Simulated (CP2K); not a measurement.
# C2H7FO2Si (SMILES CO[SiH](F)CO) at GFN2-xTB

What is the vertical ionisation energy of C2H7FO2Si at GFN2-xTB? 

The calculation is run with CP2K 2026.2.

5 further runs of the same task are left out: 1 that didn't finish, 4 set aside as unsound or not needed.

**1. The molecule**

C2H7FO2Si has 13 atoms, charge 0, and is taken as a singlet. As SMILES, `CO[SiH](F)CO`. The shape comes from a force field and isn't a relaxed structure. This is one conformer, not always the lowest.

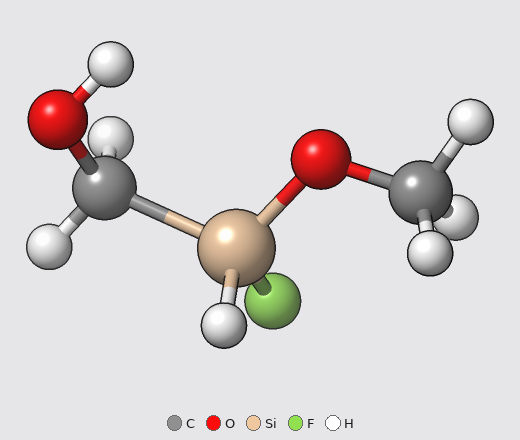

The structure, seen from a chosen angle (carbon grey, oxygen red, silicon light orange, fluorine green, hydrogen white).

**2. Energy and gradient at GFN2-xTB**

The input, molecule.pdb:

```
HETATM    1 C    MOL A   1      -1.942   1.025  -0.400  1.00  0.00           C
HETATM    2 O    MOL A   1      -0.757   0.747   0.205  1.00  0.00           O
HETATM    3 Si   MOL A   1       0.137  -0.458  -0.496  1.00  0.00          SI
HETATM    4 F    MOL A   1      -0.700  -1.734  -0.668  1.00  0.00           F
HETATM    5 C    MOL A   1       1.633  -0.945   0.588  1.00  0.00           C
HETATM    6 O    MOL A   1       2.505   0.120   1.074  1.00  0.00           O
HETATM    7 H    MOL A   1      -2.650   0.218  -0.389  1.00  0.00           H
HETATM    8 H    MOL A   1      -1.806   1.435  -1.447  1.00  0.00           H
HETATM    9 H    MOL A   1      -2.448   1.901   0.198  1.00  0.00           H
HETATM   10 H    MOL A   1       0.618  -0.003  -1.799  1.00  0.00           H
HETATM   11 H    MOL A   1       2.246  -1.651   0.079  1.00  0.00           H
HETATM   12 H    MOL A   1       1.275  -1.451   1.510  1.00  0.00           H
HETATM   13 H    MOL A   1       1.908   0.762   1.561  1.00  0.00           H
END
```

The input, run.inp:

```
&global
   project_name run
   run_type ENERGY_FORCE
   print_level MEDIUM
&end global

&force_eval
   method QS
   &dft
      # Quickstep
      &qs
         method XTB
         eps_default 1.0E-10
         &xtb
            gfn_type TBLITE
            &tblite
               method GFN2
            &end tblite
            check_atomic_charges F
         &end xtb
      &end qs
      &poisson
         periodic NONE
         poisson_solver ANALYTIC
      &end poisson
      &scf
         scf_guess ATOMIC
         eps_scf 1.0E-06
         max_scf 150
         added_mos 2
         &diagonalization
            algorithm STANDARD
         &end diagonalization
         &mixing
            method DIRECT_P_MIXING
            alpha 0.4
         &end mixing
         &smear ON
            method FERMI_DIRAC
            electronic_temperature [K] 300
         &end smear
      &end scf
      &print
         &moments
            periodic F
            reference COM
            max_moment 1
         &end moments
         &mo ON
            energies T
            occupation_numbers T
            ndigits 6
            &each
               qs_scf 0
            &end each
            add_last NUMERIC
         &end mo
         &hirshfeld OFF
         &end hirshfeld
      &end print
   &end dft
   &subsys
      &cell
         abc 15.2 13.6 13.4
         periodic NONE
      &end cell
      &topology
         coord_file_name molecule.pdb
         coord_file_format PDB
         conn_file_format OFF
         &center_coordinates
         &end center_coordinates
      &end topology
   &end subsys
   # extra output
   &print
      &forces ON
      &end forces
   &end print
&end force_eval
```

Command:

```console
$ OMP_NUM_THREADS=1 cp2k.psmp -i run.inp > run.out 2>&1
```

Standard output:

```text
CP2K| version string:                                       CP2K version 2026.2
[...]
 GLOBAL| Method name                                                        CP2K
[...]
 GLOBAL| Run type                                                   ENERGY_FORCE
[...]
                             - Atoms:                                         13
[...]
                             - Spherical basis functions:                     36
[...]
 Number of electrons:                                                         38
[...]
  *** SCF run converged in    18 steps ***
[...]
  Fermi energy:                                                -0.20112018008865
[...]
 TB_DIPOLE| Moment [Debye]         -1.72244000       0.50066093      -0.99667709
 TB_DIPOLE| Derivative [a.u.]       0.00000000       0.00000000       0.00000000
[...]
 ENERGY| Total FORCE_EVAL ( QS ) energy [hartree]            -22.516065123850449
 FORCES| Atomic forces [hartree/bohr]
 FORCES|   Atom     x               y               z               |f|
 FORCES|      1 -3.62967267E-02  6.28613301E-02 -2.63030726E-03   7.26355127E-02
 FORCES|      2  2.87086915E-02 -2.78752623E-02 -1.44586619E-03   4.00413504E-02
 FORCES|      3  4.52775328E-02  5.94337320E-02  1.29623655E-02   7.58316979E-02
 FORCES|      4 -3.26521634E-02 -4.48694612E-02 -7.13158108E-03   5.59490104E-02
 FORCES|      5 -6.58464906E-03  2.08251866E-02  3.20235073E-02   3.87627531E-02
 FORCES|      6 -3.28596197E-02  5.40940366E-03  2.51228305E-04   3.33028433E-02
 FORCES|      7 -3.13215333E-03 -9.93041889E-03 -3.59222211E-03   1.10148837E-02
 FORCES|      8 -3.15907427E-03 -1.17611644E-02  1.74932017E-02   2.13147096E-02
 FORCES|      9  1.54929624E-02 -2.57229191E-02 -1.68513235E-02   3.44335237E-02
 FORCES|     10 -4.28587961E-03 -2.61226485E-03 -3.23098285E-04   5.02962069E-03
 FORCES|     11  1.05599914E-02 -5.82030338E-03 -8.50012738E-03   1.47526783E-02
 FORCES|     12 -5.83888872E-04 -1.58381079E-03 -6.72977663E-03   6.93824736E-03
 FORCES|     13  1.95149768E-02 -1.83540475E-02 -1.55260005E-02   3.09638833E-02
[...]
```

Run time: 0.3 s. Hardware: 1 thread of Arm Neoverse V1, shared host.

**3. The doublet cation, same level**

molecule.pdb is that of step 2.

The input, job.inp:

```
&GLOBAL
 PROJECT job
 RUN_TYPE ENERGY_FORCE
 PRINT_LEVEL MEDIUM
&END GLOBAL

&FORCE_EVAL
 METHOD QS
 &DFT
  CHARGE 1
  MULTIPLICITY 2
  UNRESTRICTED_KOHN_SHAM T
  &QS
   METHOD XTB
   EPS_DEFAULT 1.0E-10
   &XTB
    GFN_TYPE TBLITE
    &TBLITE
     METHOD GFN2
    &END TBLITE
    CHECK_ATOMIC_CHARGES F
   &END XTB
  &END QS
  &POISSON
   PERIODIC NONE
   POISSON_SOLVER ANALYTIC
  &END POISSON
  &SCF
   SCF_GUESS ATOMIC
   EPS_SCF 1.0E-06
   MAX_SCF 150
   ADDED_MOS 4
   &DIAGONALIZATION
    ALGORITHM STANDARD
   &END DIAGONALIZATION
   &MIXING
    METHOD DIRECT_P_MIXING
    ALPHA 0.4
   &END MIXING
   &SMEAR ON
    METHOD FERMI_DIRAC
    ELECTRONIC_TEMPERATURE [K] 300
   &END SMEAR
  &END SCF
  &PRINT
   &MOMENTS
    PERIODIC F
    REFERENCE COM
    MAX_MOMENT 1
   &END MOMENTS
   &MO ON
    ENERGIES T
    OCCUPATION_NUMBERS T
    NDIGITS 6
    &EACH
     QS_SCF 0
    &END EACH
    ADD_LAST NUMERIC
   &END MO
   &HIRSHFELD OFF
   &END HIRSHFELD
  &END PRINT
 &END DFT
 &SUBSYS
  &CELL
   ABC 15.2 13.6 13.4
   PERIODIC NONE
  &END CELL
  &TOPOLOGY
   COORD_FILE_NAME molecule.pdb
   COORD_FILE_FORMAT PDB
   CONN_FILE_FORMAT OFF
   &CENTER_COORDINATES
   &END CENTER_COORDINATES
  &END TOPOLOGY
 &END SUBSYS
 &PRINT
  &FORCES ON
  &END FORCES
 &END PRINT
&END FORCE_EVAL
```

Command:

```console
$ OMP_NUM_THREADS=1 cp2k.psmp -i job.inp > job.out 2>&1
```

Standard output:

```text
CP2K| version string:                                       CP2K version 2026.2
[...]
 GLOBAL| Method name                                                        CP2K
[...]
 GLOBAL| Run type                                                   ENERGY_FORCE
[...]
                             - Atoms:                                         13
[...]
                             - Spherical basis functions:                     36
[...]
 Number of electrons:                                                         19
[...]
  *** SCF run converged in    29 steps ***
[...]
  Fermi energy:                                                -0.61559642977528
[...]
 TB_DIPOLE| Moment [Debye]          0.22150083       1.19954978      -0.27942794
 TB_DIPOLE| Derivative [a.u.]       0.00000000       0.00000000       0.00000000
[...]
 ENERGY| Total FORCE_EVAL ( QS ) energy [hartree]            -22.007894389632209
 FORCES| Atomic forces [hartree/bohr]
 FORCES|   Atom     x               y               z               |f|
 FORCES|      1 -4.38546579E-02  6.31124393E-02 -8.22721152E-04   7.68575818E-02
 FORCES|      2  4.12399784E-02 -3.20457973E-02 -8.40832925E-03   5.28996119E-02
 FORCES|      3  8.98579242E-03  5.51778530E-02  4.68025607E-03   5.61003095E-02
 FORCES|      4 -2.24040609E-02 -3.49651083E-02 -3.83883973E-03   4.17041656E-02
 FORCES|      5  4.04577378E-02  3.20850835E-02  5.28414298E-02   7.38816475E-02
 FORCES|      6 -5.81541531E-02 -1.92844447E-02 -1.83265757E-02   6.39504395E-02
 FORCES|      7 -4.65963437E-03 -9.62931831E-03 -3.66613687E-03   1.13082502E-02
 FORCES|      8 -3.72103653E-03 -1.05392294E-02  1.76970730E-02   2.09310263E-02
 FORCES|      9  1.55762716E-02 -2.54623673E-02 -1.64893927E-02   3.41006226E-02
 FORCES|     10  3.12275609E-03 -1.91088965E-03  1.94176121E-03   4.14409718E-03
 FORCES|     11  1.14583307E-02 -7.08898145E-03 -1.22393460E-02   1.82029830E-02
 FORCES|     12 -8.52616087E-03  2.98033856E-03 -7.11272699E-03   1.14964656E-02
 FORCES|     13  2.04788368E-02 -1.24295779E-02 -6.25645176E-03   2.47592478E-02
[...]
```

Run time: 0.41 s. Hardware: 1 thread of Arm Neoverse V1, shared host.

**4. Results**

At GFN2-xTB:

| quantity | value |
| --- | --- |
| singlet C2H7FO2Si: total energy | -22.51607 Eh |
| singlet C2H7FO2Si: dipole moment (from atomic charges alone) | 2.05 D |
| singlet C2H7FO2Si: HOMO energy | -10.74 eV |
| singlet C2H7FO2Si: LUMO energy | -4.59 eV |
| singlet C2H7FO2Si: HOMO–LUMO gap | 6.15 eV |
| singlet C2H7FO2Si: largest force on an atom | 3.899 eV/Å |
| doublet cation: total energy | -22.00789 Eh |
| doublet cation: HOMO energy (highest over α and β) | -16.82 eV |
| doublet cation: LUMO energy (lowest over α and β) | -16.68 eV |
| doublet cation: largest force on an atom | 3.952 eV/Å |
| vertical ionisation energy (to the doublet cation) | 13.828 eV |

In words: Removing an electron at fixed nuclei costs 13.83 eV (319 kcal/mol). The largest force (singlet C2H7FO2Si) is 3.90 eV/Å: the shape isn't a stationary point for this species at this level. xTB total energies overstate such differences by several eV unless an empirical shift is taken off; none is applied here. The dipole (singlet C2H7FO2Si) comes from point charges on the atoms alone, without atomic dipoles, so it is partial.
